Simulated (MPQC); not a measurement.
# C3H2 (SMILES [CH]C#C) at USVWN4/def2-SVP (Cartesian functions)

Wanted: a single-point energy of C3H2. 

The calculation is run with MPQC 2.3.1.

9 further runs of the same task are left out: 1 that didn't finish, 8 set aside as unsound or not needed.

## 1. The system as given

C3H2: 5 atoms, total charge 0, spin state triplet. As SMILES, `[CH]C#C`. Geometry: relaxed at GFN2-xTB.

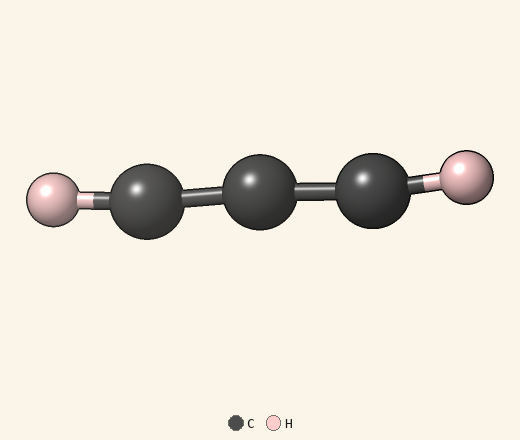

The structure, seen from a chosen angle (carbon dark grey, hydrogen pink).

## 2. A single-point energy at USVWN4/def2-SVP (Cartesian functions)

Input file input.in:

```
% C3H2
molecule<Molecule>: (
    symmetry = c1
    unit = bohr
    { atoms geometry } = {
        C  [ -1.74586127 1.14704486 -1.14543859 ]
        C  [ 0.00154958 0.00313695 0.00274010 ]
        C  [ 1.65037341 -1.28405000 1.14708265 ]
        H  [ -3.07679538 2.26502573 -2.09381655 ]
        H  [ 3.17073367 -2.13115753 2.08941348 ]
    }
)
basis<GaussianBasisSet>: (
    name = "def2-SVP"
    molecule = $:molecule
    basisdir = "."
    puream = no
)
mpqc: (
    checkpoint = no
    savestate = no
    restart = no
    do_energy = yes
    do_gradient = no
    optimize = no
    mole<UKS>: (
        molecule = $:molecule
        basis = $:basis
        total_charge = 0
        multiplicity = 3
        memory = 1000000000
        print_evals = yes
        print_npa = yes
        maxiter = 60
        functional<StdDenFunctional>: ( name = "SVWN4" )
        integrator<RadialAngularIntegrator>: ( grid = ultrafine )
        guess_wavefunction<UHF>: (
            molecule = $:molecule
            total_charge = 0
            multiplicity = 3
            memory = 1000000000
            value_accuracy = 1e-3
            basis<GaussianBasisSet>: (
                name = "STO-2G"
                molecule = $:molecule
            )
        )
    )
)
```

The basis set def2-SVP is read from a file made from the Basis Set Exchange's data (not shown).

Launch:

```
$ mpqc input.in > input.out
```

What it wrote:

```text
MPQC: Massively Parallel Quantum Chemistry
[...]
      USCF::init: total charge = 0
[...]
      iter     1 energy = -109.6564576094 delta = 3.83038e-01
[...]
  Integrated electron density error = -0.000012829916
  iter     1 energy = -113.9366639356 delta = 1.20723e-01
  Integrated electron density error = 0.000012591882
  iter     2 energy = -114.1517413668 delta = 6.36393e-02
[...]
  Integrated electron density error = 0.000000010907
  iter    10 energy = -114.1712037952 delta = 8.69854e-06
  Integrated electron density error = 0.000000010886
  iter    11 energy = -114.1712048402 delta = 4.75243e-06
  Integrated electron density error = 0.000000010901
  iter    12 energy = -114.1712049460 delta = 1.48933e-06
  Integrated electron density error = 0.000000010899
  iter    13 energy = -114.1712049922 delta = 1.69541e-06
[...]
  <S^2>      = 2.019139
  total scf energy = -114.1712049922
Value of the MolecularEnergy: -114.1712049922
[...]
        symmetry = c1
[...]
        nbasis = 55
[...]
      nalpha = 11
      nbeta = 9
[...]
```

It took 17 s on 1 thread of Intel Xeon at 2.50GHz (Skylake/Cascade Lake), shared host.

## 3. Outcome

At USVWN4/def2-SVP (Cartesian functions):

| quantity | value |
| --- | --- |
| total energy | -114.17120 Eh |
| ⟨S²⟩ | 2.019 |
